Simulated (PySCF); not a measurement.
**C₈H₇N (SMILES CC#Cc1ccccn1): density, localisation and related maps**

```
atom    x (Å)    y (Å)    z (Å)
   C   3.6823  -0.7539  -0.2908
   C   2.2701  -0.4944  -0.1461
   C   1.0933  -0.2763  -0.0253
   C  -0.2916  -0.0148   0.1304
   C  -0.7400   0.7705   1.1983
   C  -2.0964   1.0048   1.3183
   C  -2.9584   0.4541   0.3805
   C  -2.4114  -0.3121  -0.6387
   N  -1.1205  -0.5437  -0.7683
   H   4.0586  -1.2669   0.5944
   H   3.8599  -1.3783  -1.1659
   H   4.2222   0.1858  -0.4091
   H  -0.0319   1.1778   1.9042
   H  -2.4792   1.6076   2.1300
   H  -4.0239   0.6141   0.4388
   H  -3.0405  -0.7656  -1.3946
```

Geometry: GFN2-xTB.

These are results of PBE0/def2-SVPD, SCF density, gas phase (PySCF), not measurements.

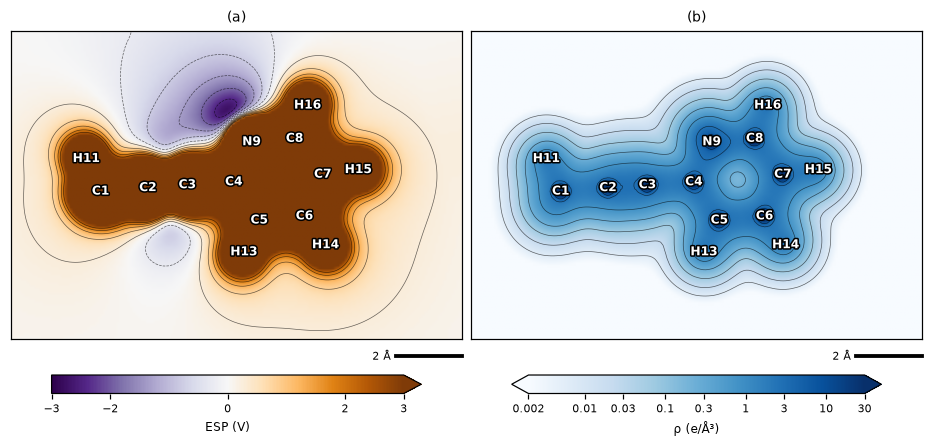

Figure 1. (a) molecular electrostatic potential; (b) electron density on the plane of atoms C4, C5 and H13.

**Read the bonding off the picture.**

- Atoms in the plane: C, N and H.
- C–C (1.20 Å): ρ at the midpoint is about 2.7 e/Å³.
- C–N (1.32 Å): ρ is about 2.5 e/Å³ halfway.
- C–H (1.08 Å): the density is about 2 e/Å³ at the midpoint.
- C–C (1.38 Å): ρ is about 2.1 e/Å³ halfway.
- In this plane, outside the dense part of the molecule, the potential is most negative (−2.7 V) near N9.

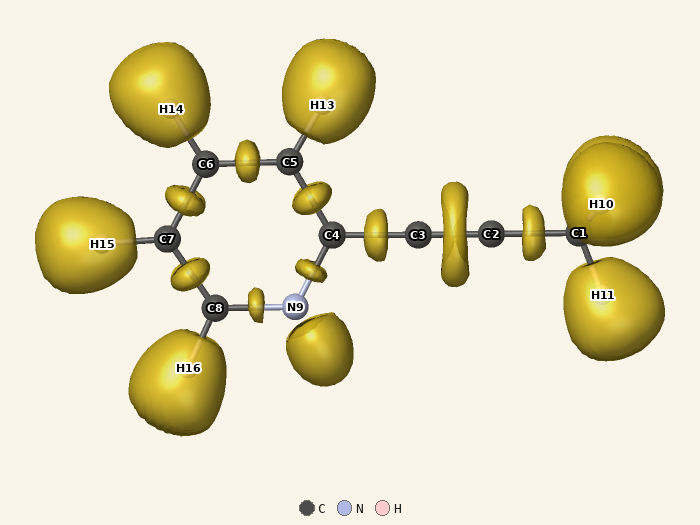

Figure 2. Isosurface of the electron localisation function at 0.85 (yellow), seen across its widest extent. Core shells and regions of very low density are left out.

**What do the ELF domains correspond to?**

The ELF exceeds this value in seven regions between bonded C–C atoms (shared pairs), two regions between bonded C–N atoms (shared pairs), seven regions around hydrogen nuclei and one lobe on N, pointing away from the bonds (lone pairs).


C–C (1.20 Å): the ELF peaks at about 0.85 between the atoms: a short, multiple covalent bond. C–N (1.32 Å): the ELF peaks at about 0.90 between the atoms, as expected for localised, covalent bonding.

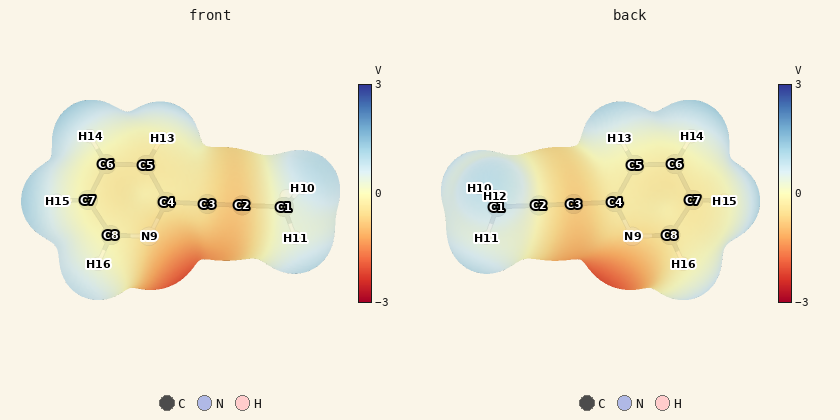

Figure 3. The electrostatic potential painted on the density surface at 0.002 e/bohr³, seen from the front and from behind; red is negative and blue positive.

**Where is the surface potential most negative and most positive?**

The most negative region (about −2.0 V) lies over N9, the most positive (about +1.1 V) over H14 and H15. N9 is a likely acceptor of a hydrogen bond.

**What dipole moment does the calculation give?**

Its dipole moment is 1.86 D.

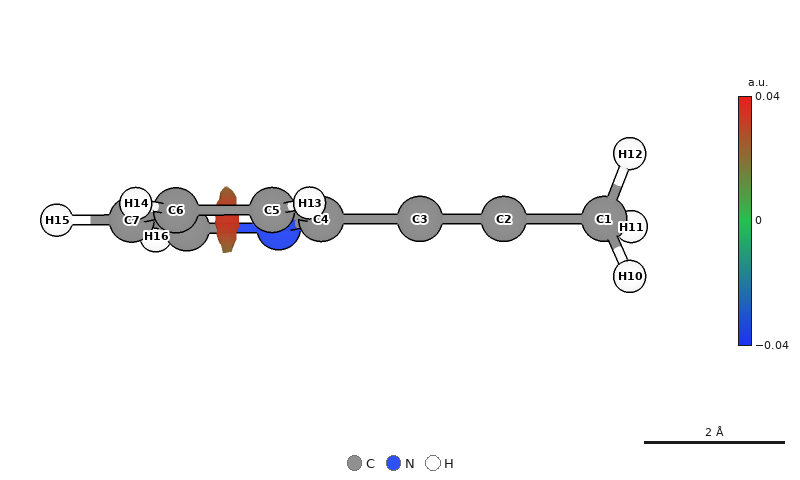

Figure 4. Non-covalent interaction (NCI) plot: the surface where the reduced density gradient is 0.5, for densities under 0.05 a.u., coloured by sign(λ₂)ρ; seen from one side.

**Identify the weak interactions.**

Inside the ring or cage of C4, C5, C6, C7, C8 and N9: steric crowding (red).

The TDDFT PBE0/def2-SVPD run behind this (16 atoms in its input) took 48 s (wall time) on one thread of Arm Neoverse V2, with a peak memory of 0.92 GiB. The host was shared with other jobs, which can slow a run.
